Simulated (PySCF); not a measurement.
# C5H6 (Cyclopropylacetylene): what the fields show

```xyz
11

C     2.5267   -0.0782    0.1620
C     1.3482   -0.0443    0.4441
C    -0.0513   -0.0040    0.7723
C    -1.0576   -0.7246   -0.0968
C    -1.0156    0.7662   -0.1003
H     3.5719   -0.1088   -0.0828
H    -0.2622    0.0044    1.8472
H    -0.6678   -1.2532   -0.9697
H    -1.8840   -1.2276    0.4112
H    -1.8131    1.3169    0.4046
H    -0.5972    1.2677   -0.9760
```

Geometry: PBE0-D3(BJ)/def2-SVP.

The calculation used PySCF, PBE0/pcSseg-1, SCF density, gas phase, non-relativistic.

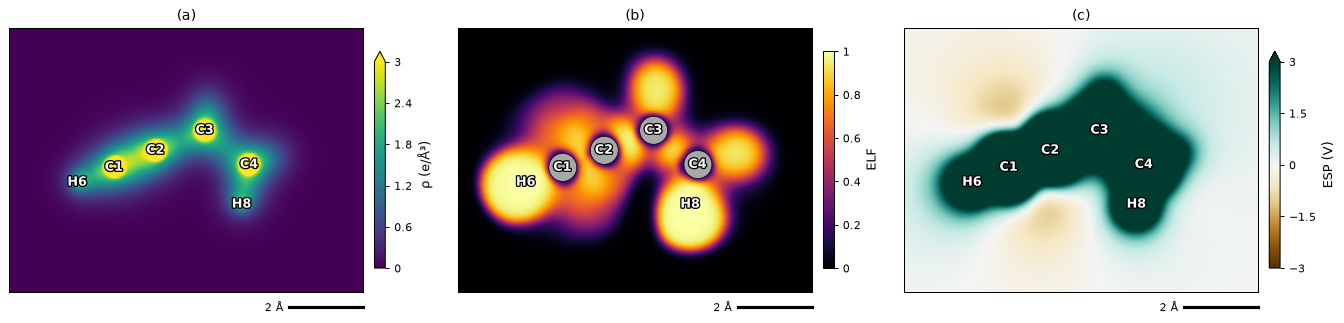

Figure 1. (a) total electron density; (b) ELF; (c) molecular electrostatic potential on the plane of atoms C3, C4 and H8. Grey discs cover the atomic cores in the ELF map.

### What do the fields say about this system?

The section cuts through C and H sites.
C–C (1.21 Å): the density is about 2.7 e/Å³ at the midpoint; the ELF peaks at about 0.85 between the atoms (a multiple bond).
C–H (1.07 Å): ρ is about 2 e/Å³ halfway; the ELF climbs to about 1 towards the hydrogen, as it does in any bond to H; an ordinary covalent bond to hydrogen.
In this plane, outside the dense part of the molecule, the potential is most negative (−1.1 V) near C1.

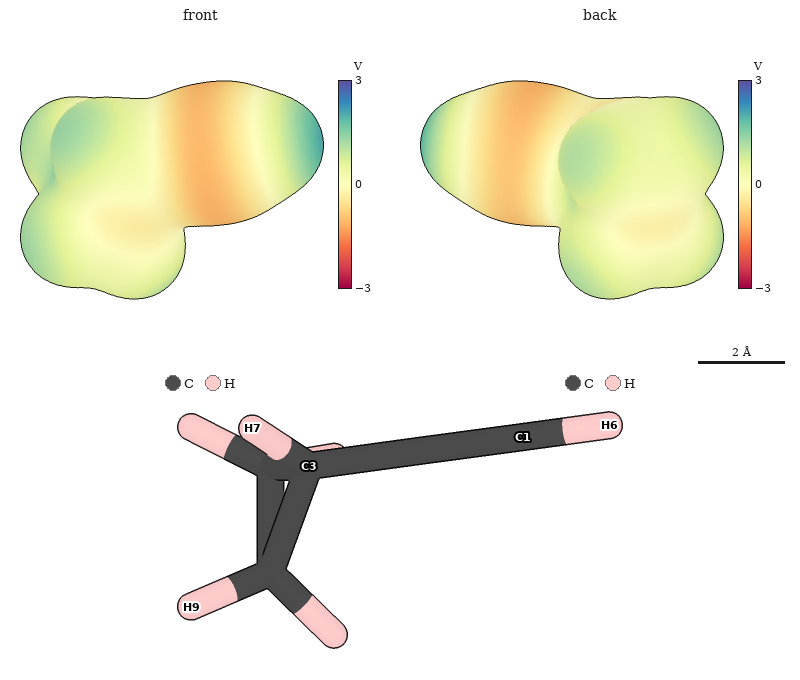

Figure 2. The electrostatic potential painted on the density surface at 0.004 e/bohr³, seen from the front and from behind; red is negative and blue positive. The bare structure is drawn below in the same view.

### Which sites attract a positive test charge, and which a negative one?

A positive charge is drawn to the negative regions and a negative charge to the positive ones. The most negative region (about −1.1 V) lies over C1 and C2, the most positive (about +1.9 V) over H6.

### How polar is the molecule by this calculation?

Its dipole moment is 0.93 D.

Run time: the PBE0/pcSseg-1 NMR shielding run behind this (11 atoms in its input) took 10 s of wall time on one thread of Arm Neoverse V1, with a peak memory of 0.52 GiB. The host was shared with other jobs, which can slow a run.
